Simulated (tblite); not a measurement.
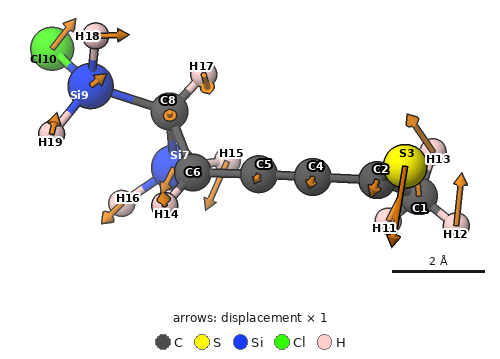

This is a relaxation of C$_{6}$H$_{9}$ClSSi$_{2}$. The starting structure is drawn; orange arrows show the displacements, at their true length. The two geometries are superimposed by the best rigid fit.

A ball-and-stick model, seen from a free direction.

Level of theory: GFN2-xTB geometry optimisation, gas phase in tblite 0.8.0. 

**Atoms of which element are displaced furthest, and by how much?**

Sulfur: up to 1.90 Å, against 1.31 Å for hydrogen.

**Describe the change and its energy.**

The atom that moves furthest after the best rigid fit is S3 (1.90 Å). By element the largest moves are S 1.90 Å, H 1.31 Å, Cl 0.89 Å, C 0.78 Å, Si 0.69 Å. Near-neighbour distances that change, for instance: Si9–Cl10 2.119 → 2.020 Å, C5–C6 1.480 → 1.399 Å, C2–C4 1.442 → 1.386 Å, C6–C8 1.494 → 1.548 Å. Bond angles that change, for instance: Si7–C8–Si9 114.7° → 126.1°, C8–C6–H14 122.9° → 115.8°, C2–C1–H11 104.0° → 109.9°. Among other motions, torsion angles change about C1–C2 by about 40°, C8–Si9 by about 30°. After 202 geometry steps the energy has fallen by 0.697 eV.

Run time: the GFN2-xTB geometry optimisation behind this (19 atoms in its input) took 2.7 s of wall time on one thread of Arm Neoverse V1, with a peak memory of 0.17 GiB. The host was shared, so the time is rough.
